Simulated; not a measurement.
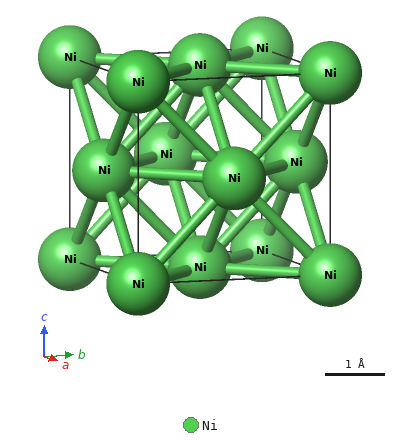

**Figure 1.** The structure (ball-and-stick view of the cell 4 times as large as that of the calculation, set on its symmetry axes, seen slightly off an axis). An atom can appear more than once, as a periodic image. Near neighbours in the periodic cell (some may lie outside the picture): Ni has 12 Ni at 2.46 Å.

**Single-point calculation of Ni**

The run: single-point calculation of Ni (1 atom in the cell). Method and program: DFT, PBEsol, PAW with the program's default frozen-core files, scalar-relativistic, spin-polarised.

It belongs to a series of runs on one base structure; here: volume scaled by 1.01, to set the pressure. Figures and captions count atoms from 1; the log counts them from 0 in places.

### Input
```yaml
crystal:
  lattice:
    - [0.0, 1.7381942766, 1.7381942766]
    - [1.7381942766, 0.0, 1.7381942766]
    - [1.7381942766, 1.7381942766, 0.0]
  atoms:
    - { symbol: Ni, position: [0.0, 0.0, 0.0], spin: 1.0 }
magnetization:
  spin_polarized: true
kpoints:
  mp_grid: { grid: [19, 19, 19] }
scf:
  occupations: { method: fermi_dirac, width: 0.1 }
hamiltonian:
  xc: pbesol
  pseudopotentials: { kind: paw }
output:
  forces: true
  stress: true
  eigenvalues: true
  write_density: true
  write_potential: true
  elf: true
  volumetric_format: npy
```

Machine: 2 threads of Intel Xeon (Granite Rapids), 32 GiB of memory available, shared host.

Launched with:
```bash
dft run input.yaml --threads 2 --pin off --max-ram 7168MiB --backend cpu --events-out ev --progress --plain --runs-dir out
```

### The program's output
```
Engine: dft, x86_64-unknown-linux-gnu
Pseudopotentials: kind: paw
Pseudopotential: Ni, paw, valence charge 18, recommended cutoff 420 eV (normal), Ni.paw
Functional definition: PBEsol
  exchange = pbesol_x
  correlation = pbesol_c
Crystal: 1 atoms, lattice volume = 10.503 Å³
Basis set: ecut = 420 eV, 181 PW (Γ), exchange–correlation on 36×36×36 points (8 copies of the dense FFT grid, shifted against one another)
Bands: 14, of which v1, the nominal top of the filled ones, is band 9 counted from 1 (8 counted from 0)
Symmetry: 48 space group operations
Space group: Fm-3m (ITA 225), of the structure as read, at distance tolerance 2.2e-5 Å
Magnetic group: BNS 225.116 (UNI 1618), of the structure as read, at distance tolerance 2.2e-5 Å
k-points: 220 of 6859
Non-local potential: Ni, projectors of the file, l = 0: 3, l = 1: 2, l = 2: 3, l = 3: 1
PAW form: soft (Blöchl's): semilocal exchange-correlation on the pseudo side does not see the compensation charge
PAW frozen core: Ni, regenerated for the run's functional, and the local potential with it (the file was generated under x = pbe(κ = 0.804, μ = 0.2195149727645171), c = pbe(β = 0.06672455060314922))
PAW one-centre angular grid: Ni, 590 points (default); XC on 64 Gauss nodes
Initial density: superposition of atomic densities (chi_scale 0.1, normalization cell)
Starting moments: Σ|m| = 1 μB on 1 of 1 site
Initial wavefunctions: pseudopotential atomic-orbital guess
Functional: x = pbesol(κ = 0.804, μ = 0.12345679012345678), c = pbesol(β = 0.046)
SCF iter   1: F=—  HF=-5804.412995 eV  |F-HF|=—  |Δ(HF+E_count)|=         —  Δρ=7.10e-2 (↑6.63e-2 ↓7.10e-2)  dr2=1.15e0  dr2_m=9.07e-3  M=0.830 μB ∫|m|=0.886 μB  β_m=0.30  ethr=3.10e-3  ⟨swp⟩=5.3  Hψ=32635  notcnv=0
Mixer restart at iter 1: flushing history
preconditioner: auto → none  [metal: Δε(μ)=0.003 eV  Ē_g=16.224 eV  σ=0.100 eV  W_gap=0.01  n_scr=0 (ndim 8)  ℏωp=36.2 eV  f_vac=0.000  D(μ)=1.47/eV (n_scr^D=14)]
SCF iter   2: F=—  HF=-5804.085231 eV  |F-HF|=—  |Δ(HF+E_count)|=   3.28e-1  Δρ=5.82e-2 (↑3.34e-2 ↓5.82e-2)  dr2=3.92e-1  dr2_m=2.67e-2  M=0.736 μB ∫|m|=0.790 μB  β_m=0.24  ethr=3.10e-3  ⟨swp⟩=2.9  Hψ=14921  notcnv=0  defer=72
SCF iter   3: F=—  HF=-5804.265002 eV  |F-HF|=—  |Δ(HF+E_count)|=   1.80e-1  Δρ=2.45e-2 (↑1.00e-2 ↓2.45e-2)  dr2=2.72e-2  dr2_m=1.60e-2  M=0.745 μB ∫|m|=0.803 μB  β_m=0.51  ethr=2.18e-3  ⟨swp⟩=2.5  Hψ=10742  notcnv=0  defer=72
SCF iter   4: F=—  HF=-5804.860492 eV  |F-HF|=—  |Δ(HF+E_count)|=   5.95e-1  Δρ=2.69e-2 (↑6.82e-3 ↓2.69e-2)  dr2=5.42e-2  dr2_m=1.44e-2  M=0.670 μB ∫|m|=0.740 μB  β_m=0.24  ethr=1.51e-4  ⟨swp⟩=2.3  Hψ=12370  notcnv=0  defer=73
SCF iter   5: F=—  HF=-5804.955895 eV  |F-HF|=—  |Δ(HF+E_count)|=   9.54e-2  Δρ=7.49e-3 (↑7.49e-3 ↓3.34e-3)  dr2=3.16e-3  dr2_m=2.02e-3  M=0.658 μB ∫|m|=0.730 μB  β_m=0.49  ethr=1.51e-4  ⟨swp⟩=2.6  Hψ=13569  notcnv=0  defer=79
SCF iter   6: F=—  HF=-5804.998798 eV  |F-HF|=—  |Δ(HF+E_count)|=   4.29e-2  Δρ=3.73e-3 (↑3.73e-3 ↓1.11e-3)  dr2=5.02e-4  dr2_m=5.31e-4  M=0.618 μB ∫|m|=0.696 μB  β_m=0.50  ethr=1.75e-5  ⟨swp⟩=2.4  Hψ=11496  notcnv=0  defer=98
SCF iter   7: F=—  HF=-5804.997958 eV  |F-HF|=—  |Δ(HF+E_count)|=   8.40e-4  Δρ=3.03e-3 (↑2.01e-3 ↓3.03e-3)  dr2=9.09e-5  dr2_m=6.08e-4  M=0.603 μB ∫|m|=0.681 μB  β_m=0.44  ethr=2.79e-6  ⟨swp⟩=1.6  Hψ=7604  notcnv=0  defer=108
SCF iter   8: F=—  HF=-5804.998913 eV  |F-HF|=—  |Δ(HF+E_count)|=   9.55e-4  Δρ=6.98e-4 (↑3.73e-4 ↓6.98e-4)  dr2=9.25e-6  dr2_m=2.69e-5  M=0.608 μB ∫|m|=0.686 μB  β_m=0.72  ethr=5.05e-7  ⟨swp⟩=2.2  Hψ=8895  notcnv=0  defer=103
SCF iter   9: F=—  HF=-5804.998994 eV  |F-HF|=—  |Δ(HF+E_count)|=   8.08e-5  Δρ=1.71e-4 (↑4.60e-5 ↓1.71e-4)  dr2=1.47e-6  dr2_m=9.75e-7  M=0.610 μB ∫|m|=0.687 μB  β_m=0.86  ethr=5.14e-8  ⟨swp⟩=2.2  Hψ=8878  notcnv=0  defer=99
SCF iter  10: F=—  HF=-5804.998998 eV  |F-HF|=—  |Δ(HF+E_count)|=   3.57e-6  Δρ=2.22e-5 (↑5.28e-6 ↓2.22e-5)  dr2=2.62e-8  dr2_m=1.54e-8  M=0.610 μB ∫|m|=0.688 μB  β_m=0.93  ethr=8.15e-9  ⟨swp⟩=2.2  Hψ=8578  notcnv=0  defer=98
SCF iter  11: F=—  HF=-5804.998998 eV  |F-HF|=—  |Δ(HF+E_count)|=   3.91e-8  Δρ=2.29e-6 (↑4.55e-7 ↓2.29e-6)  dr2=3.22e-10  dr2_m=1.48e-10  M=0.610 μB ∫|m|=0.688 μB  β_m=0.95  ethr=1.46e-10  ⟨swp⟩=2.4  Hψ=9257  notcnv=0  defer=98
SCF iter  12: F=-5804.998998 eV  HF=-5804.998998 eV  |F-HF|=4.55e-12  |Δ(HF+E_count)|=  1.61e-10  Δρ=3.06e-7 (↑5.34e-8 ↓3.06e-7)  dr2=7.09e-12  dr2_m=2.06e-12  M=0.610 μB ∫|m|=0.688 μB  ethr=1.79e-12  ⟨swp⟩=5.0  Hψ=28701  notcnv=0
SCF 1 converged in 12 iterations: F = -5804.998998 eV  dr2 = 7.09e-12
  greatest PAW one-centre occupation: 1.001 electrons in one spin orbital (limit 2), on the Ni atom at site 0 (counted from 0), in its partial waves of l = 1
```

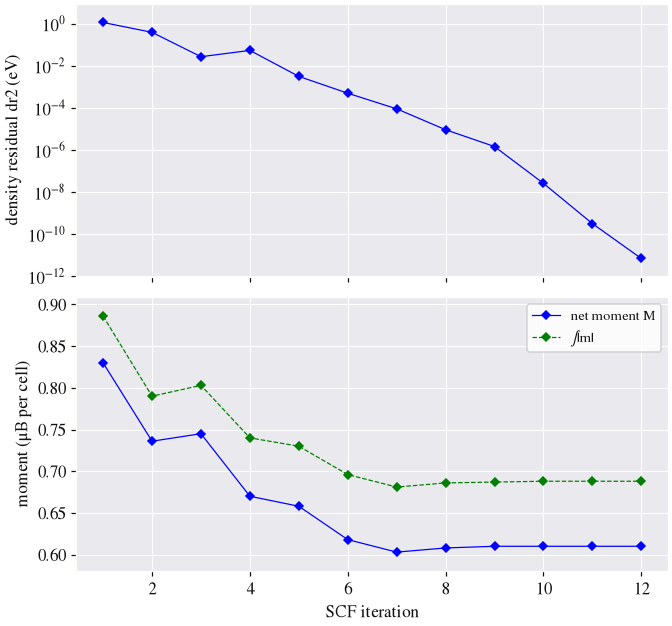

**Figure 2.** Convergence of the self-consistent field: density residual dr2 and magnetic moment against the SCF iteration. The residual falls almost steadily, with no more than small rises. The net moment goes from 0.8 to 0.6 μB per cell.

```
SCF converged after 12 iterations
Magnetization: 0.6103 μB (9.3052 up, 8.6948 down)
Absolute magnetization: 0.6883 μB (∫|ρ↑−ρ↓|, with the PAW one-centre terms)
Spin contamination: 0.0055 ħ² per cell (⟨S²⟩ above its minimum at these occupations)
Per-site moments (μB) at R_I (Å): [(0.6439230576588395, 1.013998392002892)]
Free energy (F): -5804.998998 eV
Harris-Foulkes:  -5804.998998 eV  (|F-HF|=4.55e-12)
Internal energy: -5804.945052 eV  (E = F + TS)
E sigma→0 (E₀):  -5804.972025 eV
Entropy (-TS):   -0.053945 eV (-53.945 meV/atom)
Fermi energy:    18.804572 eV
--- Per-component energies (eV) ---
  E_band       = -272.703878
  E_kinetic    = 282.975038
  E_local      = -3377.212715  (includes V_loc(G=0)·N_el)
  E_nonlocal   = 635.958663
  E_hartree    = 1408.699767
  E_xc         = -84.769586
  E_vxc        = -109.716252  (∫ρ·V_xc dr)
  E_paw        = -1594.238360  (= ΣΔE_a)
  E_vpaw       = -522.108873  (= ΣTr[D̂ρ^β])
  E_aug_tail   = 0.000525  (compensation charges beyond the density's cutoff)
  E_ewald      = -3076.555673
  E_core_change = 0.197289  (= ΣΔE_core)
  E_smearing   = -0.053945  (= −TS)
  E_closure    = 0.000000  (closes the sum)
  Σ components = -5804.998998   (vs F -5804.998998, Δ=0.00e0)
--- Forces (eV/Å), atoms counted from 1 ---
  atom   1  Ni     0.00000000     0.00000000     0.00000000
  max |Σ_I F_I| component: 4.11e-32 eV/Å
--- Stress (GPa, compression-positive) ---
       -2.230135      -0.000000      -0.000000
       -0.000000      -2.230135       0.000000
        0.000000       0.000000      -2.230135
  P = ⅓ Tr σ = -2.2301 GPa (-22.301 kbar)
--- Band table (eV; the first three rows and the last of 440) ---
  k-point 0 ↑: bands = ["-84.5885", "-44.9723", "-44.9723", "-44.9723", "9.3935", "16.2885", "16.2885", "16.2885", "17.5194", "17.5194", "42.5463", "46.7791", "46.7791", "46.7791"]
  k-point 1 ↑: bands = ["-84.5874", "-44.9792", "-44.9732", "-44.9732", "9.5050", "16.2579", "16.3146", "16.3146", "17.5080", "17.5080", "42.2371", "45.2581", "46.4864", "46.4864"]
  k-point 2 ↑: bands = ["-84.5843", "-44.9991", "-44.9761", "-44.9761", "9.8351", "16.1739", "16.3842", "16.3842", "17.4824", "17.4824", "40.7111", "43.9228", "45.9141", "45.9141"]
  k-point 219 ↓: bands = ["-83.7317", "-44.3642", "-44.3542", "-44.2841", "15.2233", "16.0116", "16.2838", "18.0359", "19.1847", "26.5015", "26.7717", "29.3618", "30.6540", "48.3493"]
```

### File rho_z.tsv
```
# z_ang	rho[e/angstrom^3]	rho_spin[e/angstrom^3]
# format = dft-planar-average/11
# lattice	0.000000000	1.738194277	1.738194277
# lattice	1.738194277	0.000000000	1.738194277
# lattice	1.738194277	1.738194277	0.000000000
# sites	1
# site	28	0.000000000	0.000000000	0.000000000
0.000000	4.667391e0	1.955737e-1
0.136565	4.245878e0	1.731738e-1
0.273131	3.234300e0	1.227253e-1
0.409696	2.139412e0	7.352080e-2
0.546262	1.305310e0	3.924074e-2
0.682827	7.925537e-1	1.841926e-2
0.819393	5.157559e-1	6.190112e-3
0.955958	3.799273e-1	-9.091408e-4
1.092524	3.228154e-1	-4.452812e-3
1.229089	3.082130e-1	-5.429218e-3
1.365654	3.228154e-1	-4.452812e-3
1.502220	3.799273e-1	-9.091408e-4
1.638785	5.157559e-1	6.190112e-3
1.775351	7.925537e-1	1.841926e-2
1.911916	1.305310e0	3.924074e-2
2.048482	2.139412e0	7.352080e-2
2.185047	3.234300e0	1.227253e-1
2.321612	4.245878e0	1.731738e-1
```

### File v_z.tsv
```
# z_ang	v_es[eV]	v_tot_up[eV]	v_tot_dn[eV]
# format = dft-planar-average/11
# xc	pbesol
# density_cutoff_ev	1680
# datasets	Ni=:simpson_from_first_knot:soft:shift=-1124341
# lattice	0.000000000	1.738194277	1.738194277
# lattice	1.738194277	0.000000000	1.738194277
# lattice	1.738194277	1.738194277	0.000000000
# sites	1
# site	28	0.000000000	0.000000000	0.000000000
0.000000	-2.622916e0	-1.759307e1	-1.753410e1
0.136565	-2.004483e0	-1.685219e1	-1.679745e1
0.273131	-2.141441e-1	-1.471254e1	-1.466767e1
0.409696	2.569428e0	-1.140097e1	-1.136737e1
0.546262	6.053256e0	-7.270951e0	-7.250431e0
0.682827	9.825234e0	-2.796683e0	-2.797309e0
0.819393	1.337117e1	1.430028e0	1.392728e0
0.955958	1.617667e1	4.797867e0	4.709507e0
1.092524	1.785643e1	6.839458e0	6.702874e0
1.229089	1.836779e1	7.473874e0	7.317129e0
1.365654	1.785643e1	6.839458e0	6.702874e0
1.502220	1.617667e1	4.797867e0	4.709507e0
1.638785	1.337117e1	1.430028e0	1.392728e0
1.775351	9.825234e0	-2.796683e0	-2.797309e0
1.911916	6.053256e0	-7.270951e0	-7.250431e0
2.048482	2.569428e0	-1.140097e1	-1.136737e1
2.185047	-2.141441e-1	-1.471254e1	-1.466767e1
2.321612	-2.004483e0	-1.685219e1	-1.679745e1
```

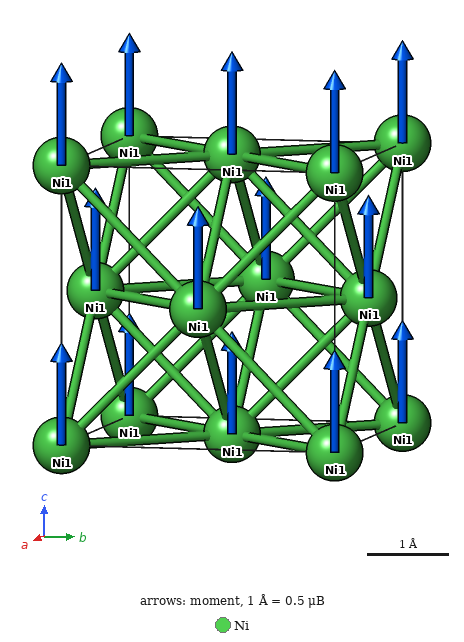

**Figure 3.** Magnetic moments of the sites as blue arrows (ball-and-stick view of the cell 4 times as large as that of the calculation, set on its symmetry axes, seen slightly off an axis; atoms are numbered from 1 in the order of the input); small moments hardly show. The run is collinear, so the axis drawn is arbitrary. Site moments: Ni1 (0.64 μB). They are counted near the atoms and needn't add up to the moment of the cell.

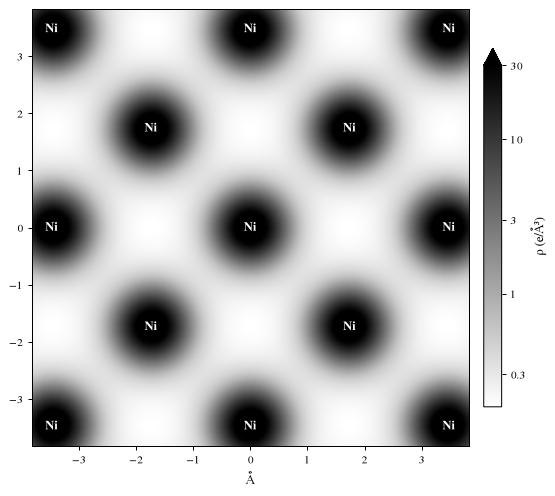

**Figure 4.** Valence electron density on the (001) plane of the conventional cell. Ni–Ni (2.46 Å): ρ is about 0.34 e/Å³ halfway. Away from the nuclei the density in this plane falls to 0.19 e/Å³ at its lowest. The fields are those of the smooth PAW valence density.

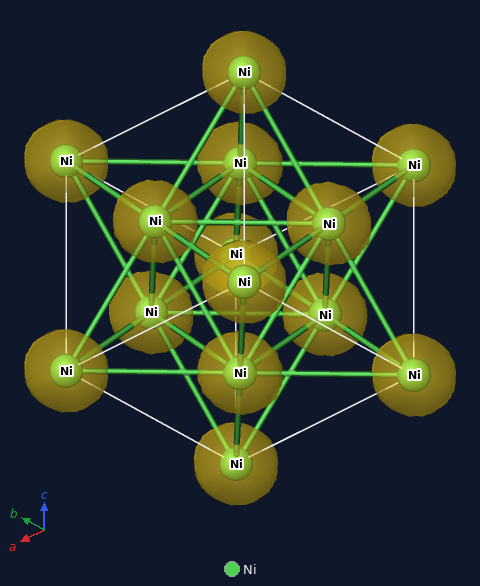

**Figure 5.** Isosurface of the spin density at +0.2 e/Å³ (yellow), seen at an oblique angle. Sticks mark near contacts. The outline is the cell set on symmetry axes. The cell of the calculation (1 atoms) carries 0.6 μB net.

### Summary

```tsv
quantity	value
outcome	converged
space group (tolerance 0.01 Å)	Fm-3m (225)
electrons treated	18
free energy	−5804.9990 eV
Fermi energy	18.805 eV
net moment of the cell	0.61 μB
integrated absolute moment	0.69 μB
pressure	−2.23 GPa
largest force (length of the vector)	under 0.001 eV/Å
wall time	2.8 s (CPU time 5 s)
peak memory	0.38 GiB
```
